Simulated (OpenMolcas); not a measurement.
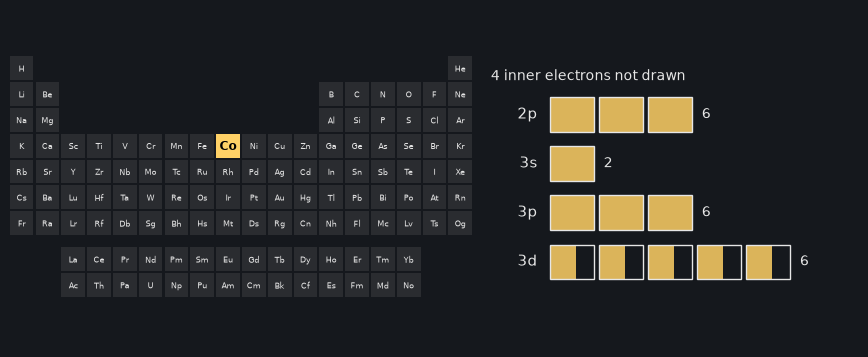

Left, the place of cobalt in the periodic table; right, the outer shells of the leading configuration of the lowest level: a box for each of the 2l + 1 orbitals, shaded by the share of the shell that is filled, with the electron count at the right.

## Run report: Co³⁺ complex, multiconfigurational calculation (part 1 of 2)

- system: Co³⁺ with 6 ligands (F; octahedron, 1.92 Å), neutralised by 6 outer point charges of +0.5 e, whose field is part of the energies.
- method: state-averaged CASSCF, active space 6 electrons in the shell 3d, basis ANO-RCC-VTZP on the metal and ANO-RCC-VDZP on the ligands, DKH2 scalar Hamiltonian, spin-orbit coupling by RASSI with atomic mean-field integrals (OpenMolcas)

**Input file**
```
&GATEWAY
Coord
7

Co 0.0 0.0 0.0
F 1.920000 0.000000 0.000000
F 0.000000 1.920000 0.000000
F -1.920000 0.000000 0.000000
F 0.000000 -1.920000 0.000000
F 0.000000 0.000000 1.920000
F 0.000000 0.000000 -1.920000
Basis=Co.ANO-RCC-VTZP,F.ANO-RCC-VDZP
Group=XYZ
NoMove
AngMom=0.0 0.0 0.0
AMFI
RICD
XField
3 Angstrom 0
4.720000 0.000000 0.000000 0.500000
0.000000 4.720000 0.000000 0.500000
0.000000 0.000000 4.720000 0.500000
&SEWARD
&RASSCF
FileOrb=start.orb
Symmetry=1
Spin=5
nActEl=6 0 0
Inactive=18 21
Ras2=5 0
CIRoot=5 5 1
SDav=5
CIMx=300
Iter=150 100
PrWF=0.3
OrbListing=Nothing
MaxOrb=0
LevShft=1.0
>>> COPY $Project.JobIph JOB001
&RASSCF
FileOrb=start.orb
Symmetry=1
Spin=3
nActEl=6 0 0
Inactive=18 21
Ras2=5 0
CIRoot=45 45 1
SDav=45
CIMx=300
Iter=150 100
PrWF=0.3
OrbListing=Nothing
MaxOrb=0
LevShft=1.0
>>> COPY $Project.JobIph JOB002
&RASSCF
FileOrb=start.orb
Symmetry=1
Spin=1
nActEl=6 0 0
Inactive=18 21
Ras2=5 0
CIRoot=50 50 1
SDav=50
CIMx=300
Iter=150 100
PrWF=0.3
OrbListing=Nothing
MaxOrb=0
LevShft=1.0
>>> COPY $Project.JobIph JOB003
&RASSI
NrOfJobIphs=3 5 45 50
1 2 3 4 5
1 2 3 4 5 6 7 8 9 10 11 12 13 14 15 16 17 18 19 20 21 22 23 24 25 26 27
28 29 30 31 32 33 34 35 36 37 38 39 40 41 42 43 44 45
1 2 3 4 5 6 7 8 9 10 11 12 13 14 15 16 17 18 19 20 21 22 23 24 25 26 27
28 29 30 31 32 33 34 35 36 37 38 39 40 41 42 43 44 45 46 47 48 49 50
IphNames
JOB001
JOB002
JOB003
EJob
SpinOrbit
DIPRint=1.0
SOCoupling=1000.0
Subsets=2
Property=9
'ANGMOM' 1 'ANGMOM' 2 'ANGMOM' 3 'MLTPL  1' 1 'MLTPL  1' 2 'MLTPL  1' 3
'AMFI' 1 'AMFI' 2 'AMFI' 3
SOProperty=3
'ANGMOM' 1 'ANGMOM' 2 'ANGMOM' 3
```

The file start.orb holds starting orbitals from an earlier step. A driver script formed the levels outside the program, from RASSI's spin-orbit matrix and the active-space energies, averaged over the components of each term or state.

Hardware: 1 thread of Arm Neoverse V1, 24 GiB of memory available, shared host.

Launched with:
```bash
OMP_NUM_THREADS=1 MOLCAS_MEM=2457 MOLCAS_PROJECT=a pymolcas a.inp > a.log  # once for each step of the input, in one work folder
```

**The program's output (extracts)**
```
--- SEWARD ---
Basis set label: CO.ANO-RCC...6S5P3D2F1G.

      Electronic valence basis set:
      ------------------
      Associated Effective Charge  27.000000 au
      Associated Actual Charge     27.000000 au
      Nuclear Model: Point charge

      Shell  nPrim  nBasis  Cartesian Spherical Contaminant
         s      21       6        X
         p      15       5        X
         d      10       3                 X
         f       6       2                 X
         g       4       1                 X
                  Relativistic Douglas-Kroll-Hess integrals:
                    - DKH order of Hamiltonian: 2
                    - DKH order of Properties : 0
                  Atomic mean-field integrals
--- RASSCF ---
Wave function specifications:
      -----------------------------

      Number of closed shell electrons          78
      Number of electrons in active shells       6
      Max number of holes in RAS1 space          0
      Max nr of electrons in RAS3 space          0
      Number of inactive orbitals               39
      Number of active orbitals                  5
      Number of secondary orbitals              99
      Spin quantum number                      2.0
      State symmetry                             1
Orbital specifications:
      -----------------------

      Symmetry species                           1   2
                                                ag  au
      Frozen orbitals                            0   0
      Inactive orbitals                         18  21
      Active orbitals                            5   0
      RAS1 orbitals                              0   0
      RAS2 orbitals                              5   0
      RAS3 orbitals                              0   0
      Secondary orbitals                        49  50
      Deleted orbitals                           0   0
      Number of basis functions                 72  71
      Number of CSFs                             5
      Number of root(s) required                 5
      Iter CI   SX   CI       RASSCF       Energy    max ROT     max BLB   max BLB  Level Ln srch  Step   QN
          iter iter root      energy       change     param      element    value   shift minimum  type update
 Nr of preliminary CI iterations:   1
      Total energies have been shifted. Add                -1000.00 au
        1   1   13    0  -989.04344644    0.00E+00  -8.59E-02   21  27 1  4.61E-01*  1.51   0.00    SX    NO
        2   1   14    0  -989.98051145   -9.37E-01* -6.51E-02    4  32 2  1.15E-01*  1.05   0.00    SX    NO
        3   1   14    0  -990.10960424   -1.29E-01* -3.19E-02   15  64 1  4.83E-02*  0.91   0.00    SX    NO
        4   1   13    0  -990.12545078   -1.58E-02* -1.50E-02   15  64 1  1.89E-02*  0.88   0.00    SX    NO
        5   1   12    0  -990.12875706   -3.31E-03* -1.32E-02   21  44 2 -9.54E-03*  0.87   1.94    LS   YES
        6   1   12    0  -990.12977386   -1.02E-03* -1.70E-03   21  66 2 -4.29E-03*  0.86   1.06    QN   YES
        7   1   11    0  -990.12999235   -2.18E-04* -1.56E-03    4  32 2 -3.18E-03*  0.86   1.93    LS   YES
        8   1   10    0  -990.13005827   -6.59E-05* -5.96E-04   21  27 1  2.53E-03*  0.86   1.01    QN   YES
        9   1   10    0  -990.13009073   -3.25E-05*  5.73E-04    4  32 2  1.78E-03*  0.86   1.24    QN   YES
       10   1    9    0  -990.13009989   -9.15E-06* -2.03E-04    6  34 2  5.34E-04*  0.86   1.26    QN   YES
       11   1    8    0  -990.13010127   -1.38E-06*  7.30E-05    5  43 2  1.34E-04*  0.86   1.29    QN   YES
       12   1    7    0  -990.13010148   -2.13E-07* -3.71E-05    4  32 2 -7.34E-05   0.86   1.40    QN   YES
       13   1    7    0  -990.13010152   -3.80E-08* -1.97E-05    6  34 2 -3.32E-05   0.86   1.53    QN   YES
       14   1    6    0  -990.13010152   -6.28E-09  -6.19E-06    6  30 1 -9.40E-06   0.86   1.33    QN   YES
      Convergence after 14 iterations
       15   1    6    0  -990.13010153   -1.05E-09  -6.19E-06    6  30 1 -4.90E-06   0.86   1.33    QN   YES
      Natural orbitals and occupation numbers for root  1
      sym 1:   2.000000   1.000000   1.000000   1.000000   1.000000
      Natural orbitals and occupation numbers for root  2
      sym 1:   1.000000   1.000000   1.000000   2.000000   1.000000
      Natural orbitals and occupation numbers for root  3
      sym 1:   1.000000   2.000000   1.000000   1.000000   1.000000
::    RASSCF root number  1 Total energy:  -1990.14813419
::    RASSCF root number  2 Total energy:  -1990.14813419
::    RASSCF root number  3 Total energy:  -1990.14813419
::    RASSCF root number  4 Total energy:  -1990.10305252
::    RASSCF root number  5 Total energy:  -1990.10305252
--- RASSCF ---
Wave function specifications:
      -----------------------------

      Number of closed shell electrons          78
      Number of electrons in active shells       6
      Max number of holes in RAS1 space          0
      Max nr of electrons in RAS3 space          0
      Number of inactive orbitals               39
      Number of active orbitals                  5
      Number of secondary orbitals              99
      Spin quantum number                      1.0
      State symmetry                             1
Orbital specifications:
      -----------------------

      Symmetry species                           1   2
                                                ag  au
      Frozen orbitals                            0   0
      Inactive orbitals                         18  21
      Active orbitals                            5   0
      RAS1 orbitals                              0   0
      RAS2 orbitals                              5   0
      RAS3 orbitals                              0   0
      Secondary orbitals                        49  50
      Deleted orbitals                           0   0
      Number of basis functions                 72  71
      Number of CSFs                            45
      Number of root(s) required                45
      Iter CI   SX   CI       RASSCF       Energy    max ROT     max BLB   max BLB  Level Ln srch  Step   QN
          iter iter root      energy       change     param      element    value   shift minimum  type update
 Nr of preliminary CI iterations:   1
      Total energies have been shifted. Add                -1000.00 au
        1   1    9    0  -989.96206778    0.00E+00   1.30E-02   19  25 1 -2.12E-02*  0.88   0.00    SX    NO
        2   1   10    0  -989.96385823   -1.79E-03* -9.22E-03    7  34 2 -9.15E-03*  0.89   0.00    SX    NO
        3   1   10    0  -989.96436598   -5.08E-04*  4.59E-03   19  25 1 -4.68E-03*  0.88   0.00    SX    NO
        4   1    9    0  -989.96452750   -1.62E-04*  3.02E-03   11  21 1  2.67E-03*  0.88   0.00    SX    NO
        5   1    9    0  -989.96458124   -5.37E-05*  3.84E-03   11  21 1  1.45E-03*  0.88   2.29    LS   YES
        6   1    9    0  -989.96460623   -2.50E-05* -3.58E-04    9  32 2  2.10E-03*  0.88   1.01    QN   YES
        7   1    9    0  -989.96460921   -2.98E-06* -1.08E-04    7  34 2 -5.38E-04*  0.88   0.79    QN   YES
        8   1    8    0  -989.96460968   -4.70E-07*  8.61E-05   10  24 1 -2.07E-04*  0.88   1.31    QN   YES
        9   1    7    0  -989.96460977   -8.72E-08* -5.92E-05   10  24 1 -9.75E-05   0.88   1.48    QN   YES
       10   1    6    0  -989.96460978   -1.70E-08* -8.87E-05   10  30 1 -2.52E-05   0.88   2.50    LS   YES
       11   1    7    0  -989.96460976    2.49E-08* -5.50E-05   10  24 1  9.52E-05   0.88   0.11    LS   YES
       12   1    6    0  -989.96460978   -2.27E-08*  1.71E-05   10  30 1 -3.58E-05   0.88   1.21    QN   YES
       13   1    6    0  -989.96460978   -1.38E-09   9.60E-06   10  30 1 -2.08E-05   0.88   0.56    QN   YES
      Convergence after 13 iterations
       14   1    6    0  -989.96460978   -7.92E-10   9.60E-06   10  30 1 -1.03E-05   0.88   0.56    QN   YES
      Natural orbitals and occupation numbers for root  1
      sym 1:   0.057471   1.929505   1.045632   1.929504   1.037887
      Natural orbitals and occupation numbers for root  2
      sym 1:   1.929505   1.929503   1.037886   1.045633   0.057472
      Natural orbitals and occupation numbers for root  3
      sym 1:   0.057471   1.045632   1.929505   1.929504   1.037887
::    RASSCF root number  1 Total energy:  -1990.07482188
::    RASSCF root number  2 Total energy:  -1990.07482188
::    RASSCF root number  3 Total energy:  -1990.07482188
::    RASSCF root number  4 Total energy:  -1990.05508019
::    RASSCF root number  5 Total energy:  -1990.05508019
::    RASSCF root number  6 Total energy:  -1990.05508019
::    RASSCF root number  7 Total energy:  -1990.03551901
::    RASSCF root number  8 Total energy:  -1990.03551901
::    RASSCF root number  9 Total energy:  -1990.03551901
::    RASSCF root number 10 Total energy:  -1990.02464526
::    RASSCF root number 11 Total energy:  -1990.02464526
::    RASSCF root number 12 Total energy:  -1990.02464526
::    RASSCF root number 13 Total energy:  -1990.01600626
::    RASSCF root number 14 Total energy:  -1990.01600626
::    RASSCF root number 15 Total energy:  -1990.01566461
::    RASSCF root number 16 Total energy:  -1990.01566461
::    RASSCF root number 17 Total energy:  -1990.01566461
::    RASSCF root number 18 Total energy:  -1989.99311087
::    RASSCF root number 19 Total energy:  -1989.99311087
::    RASSCF root number 20 Total energy:  -1989.99311087
::    RASSCF root number 21 Total energy:  -1989.98843662
::    RASSCF root number 22 Total energy:  -1989.98298684
::    RASSCF root number 23 Total energy:  -1989.98298684
::    RASSCF root number 24 Total energy:  -1989.98297101
::    RASSCF root number 25 Total energy:  -1989.98297101
::    RASSCF root number 26 Total energy:  -1989.98297100
::    RASSCF root number 27 Total energy:  -1989.96459014
::    RASSCF root number 28 Total energy:  -1989.95890148
::    RASSCF root number 29 Total energy:  -1989.95890148
::    RASSCF root number 30 Total energy:  -1989.95890148
--- RASSCF ---
Wave function specifications:
      -----------------------------

      Number of closed shell electrons          78
      Number of electrons in active shells       6
      Max number of holes in RAS1 space          0
      Max nr of electrons in RAS3 space          0
      Number of inactive orbitals               39
      Number of active orbitals                  5
      Number of secondary orbitals              99
      Spin quantum number                      0.0
      State symmetry                             1
Orbital specifications:
      -----------------------

      Symmetry species                           1   2
                                                ag  au
      Frozen orbitals                            0   0
      Inactive orbitals                         18  21
      Active orbitals                            5   0
      RAS1 orbitals                              0   0
      RAS2 orbitals                              5   0
      RAS3 orbitals                              0   0
      Secondary orbitals                        49  50
      Deleted orbitals                           0   0
      Number of basis functions                 72  71
      Number of CSFs                            50
      Number of root(s) required                50
      Iter CI   SX   CI       RASSCF       Energy    max ROT     max BLB   max BLB  Level Ln srch  Step   QN
          iter iter root      energy       change     param      element    value   shift minimum  type update
 Nr of preliminary CI iterations:   1
      Total energies have been shifted. Add                -1000.00 au
        1   1    9    0  -989.88323136    0.00E+00   6.31E-03   20  26 1 -9.27E-03*  0.87   0.00    SX    NO
        2   1   10    0  -989.88374438   -5.13E-04* -4.44E-03   11  23 1  3.91E-03*  0.88   0.00    SX    NO
        3   1   10    0  -989.88390545   -1.61E-04*  2.27E-03   20  26 1 -2.31E-03*  0.87   0.00    SX    NO
        4   1    9    0  -989.88396082   -5.54E-05*  1.51E-03   11  23 1  1.33E-03*  0.87   0.00    SX    NO
        5   1    9    0  -989.88398055   -1.97E-05*  2.14E-03   11  23 1  7.29E-04*  0.87   2.43    LS   YES
        6   1    8    0  -989.88399093   -1.04E-05* -1.67E-04    7  34 2  1.17E-03*  0.87   1.00    QN   YES
        7   1    8    0  -989.88399184   -9.06E-07* -5.73E-05    7  34 2 -3.39E-04*  0.87   0.77    QN   YES
        8   1    7    0  -989.88399202   -1.76E-07* -5.86E-05   10  24 1 -1.37E-04*  0.87   1.33    QN   YES
        9   1    7    0  -989.88399205   -3.39E-08* -3.92E-05   10  24 1 -6.37E-05   0.87   1.66    QN   YES
       10   1    6    0  -989.88399205   -4.19E-09   5.89E-05   10  30 1 -1.41E-05   0.87   2.50    LS   YES
      Convergence after 10 iterations
       11   1    6    0  -989.88399204    1.05E-08*  5.89E-05   10  24 1  6.19E-05   0.87   2.50    LS   YES
      Natural orbitals and occupation numbers for root  1
      sym 1:   1.957076   1.957076   0.064386   1.957076   0.064386
      Natural orbitals and occupation numbers for root  2
      sym 1:   1.009115   1.969766   0.059482   1.964739   0.996898
      Natural orbitals and occupation numbers for root  3
      sym 1:   1.967884   1.005898   0.056363   1.969815   1.000040
::    RASSCF root number  1 Total energy:  -1990.06262826
::    RASSCF root number  2 Total energy:  -1990.02624246
::    RASSCF root number  3 Total energy:  -1990.02624246
::    RASSCF root number  4 Total energy:  -1990.02624246
::    RASSCF root number  5 Total energy:  -1989.99336321
::    RASSCF root number  6 Total energy:  -1989.99336321
::    RASSCF root number  7 Total energy:  -1989.99336321
::    RASSCF root number  8 Total energy:  -1989.97917394
::    RASSCF root number  9 Total energy:  -1989.97917394
::    RASSCF root number 10 Total energy:  -1989.97275079
::    RASSCF root number 11 Total energy:  -1989.96696726
::    RASSCF root number 12 Total energy:  -1989.96696726
::    RASSCF root number 13 Total energy:  -1989.96696726
::    RASSCF root number 14 Total energy:  -1989.95732540
::    RASSCF root number 15 Total energy:  -1989.95732540
::    RASSCF root number 16 Total energy:  -1989.95732540
::    RASSCF root number 17 Total energy:  -1989.95518050
::    RASSCF root number 18 Total energy:  -1989.93376822
::    RASSCF root number 19 Total energy:  -1989.93376822
::    RASSCF root number 20 Total energy:  -1989.93376822
::    RASSCF root number 21 Total energy:  -1989.93276441
::    RASSCF root number 22 Total energy:  -1989.93276441
::    RASSCF root number 23 Total energy:  -1989.92537442
::    RASSCF root number 24 Total energy:  -1989.92537442
::    RASSCF root number 25 Total energy:  -1989.92537442
::    RASSCF root number 26 Total energy:  -1989.90692541
::    RASSCF root number 27 Total energy:  -1989.88993192
::    RASSCF root number 28 Total energy:  -1989.88993192
::    RASSCF root number 29 Total energy:  -1989.88879894
::    RASSCF root number 30 Total energy:  -1989.87669027
```

(Continued in part 2.) Outcome of the run: converged.

Run time: the OpenMolcas run behind this (7 atoms in its input) took 54 s of wall time on one thread of Arm Neoverse V1. The machine was shared with other jobs, which can slow a run.
